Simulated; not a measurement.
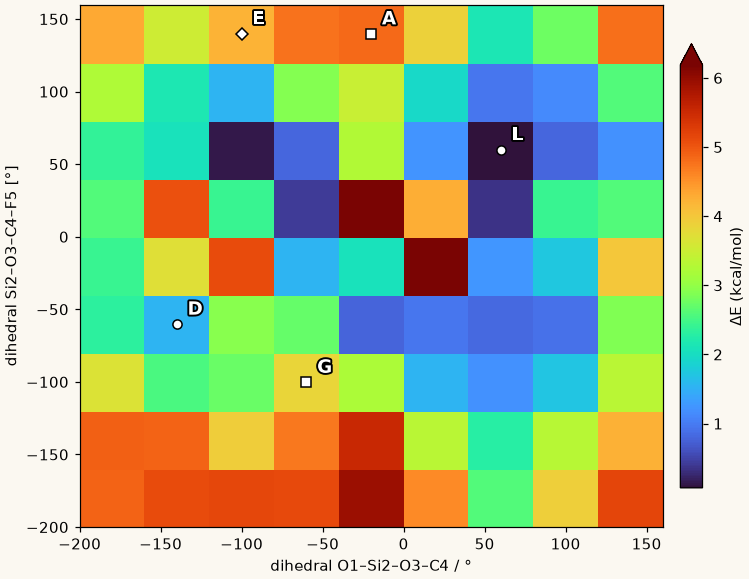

CH₅FO₂Si, SMILES O[SiH2]OCF. The first coordinate is: dihedral O1–Si2–O3–C4; the second: dihedral Si2–O3–C4–F5. Nothing is relaxed (all other coordinates rigid). The scan uses a 9 × 9 grid. Points are written as (first, second). Energies: kcal/mol, counted from the relaxed molecule at the same level. Energies and slopes of some neighbouring points disagree (a jump in structure or state, or too coarse a mesh). Method: RKS r2SCAN-D4/def2-SVP.

Drawn: one coloured cell a grid point, one colour for all values above the top of the scale, lettered points.

Q: Rank the lettered points by energy, lowest first.

A: L (0.07 kcal/mol), D (1.55 kcal/mol), G (3.84 kcal/mol), E (4.21 kcal/mol), A (4.85 kcal/mol).

The run behind this (10 atoms in its input) took 14 min (wall time) on one thread of Arm Neoverse V1. The host was shared with other jobs. The program was a development build.
